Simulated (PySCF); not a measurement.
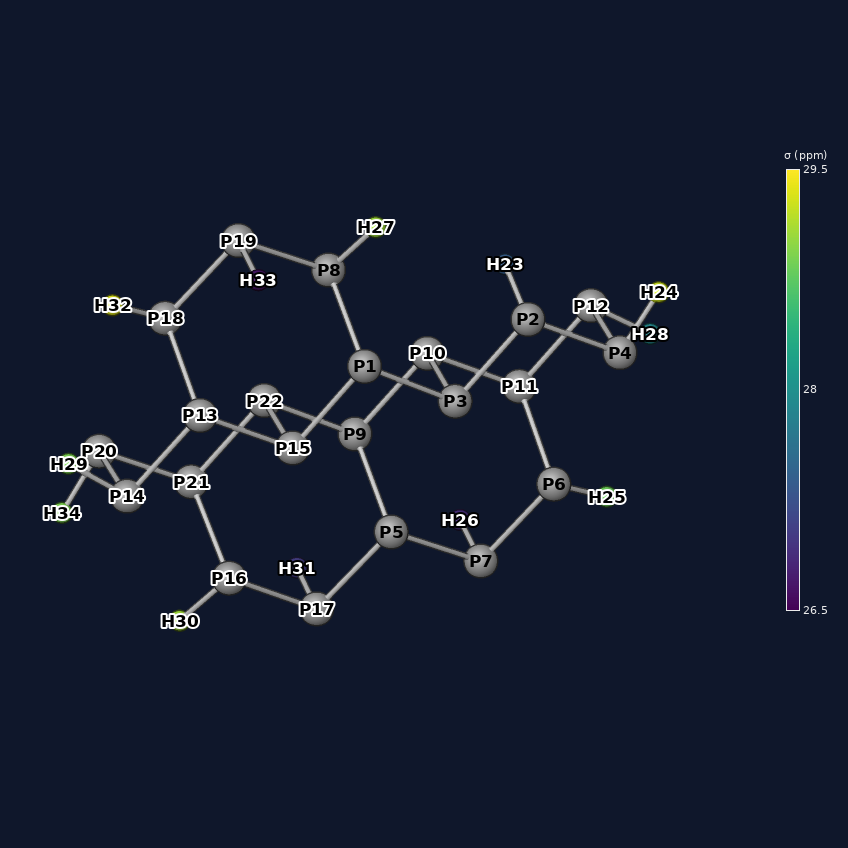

Atoms are coloured by their isotropic NMR shieldings (H only, the others grey). Computed geometry: GFN2-xTB optimisation. No frequency run is at hand to confirm it as a minimum. Properties computed with GIAO KT3/pcSseg-1 NMR shielding, non-relativistic, gas phase (PySCF 2.14.0).

List the isotropic NMR shieldings of the H atoms.

```tsv
atom	σ (ppm)
H23	27.38
H24	29.26
H25	28.82
H26	26.90
H27	29.06
H28	27.89
H29	28.90
H30	29.08
H31	27.04
H32	29.33
H33	26.68
H34	28.90
```

The geometry is semi-empirical. Around P such bond lengths and angles can be off by a tenth of an ångström or more and by several degrees, and values that hang on the shape move with them.

Timing: the KT3/pcSseg-1 NMR shielding run behind this (34 atoms in its input) took 34 s on 4 threads of Arm Neoverse N1, with a peak memory of 1.8 GiB. The host was shared with other jobs.
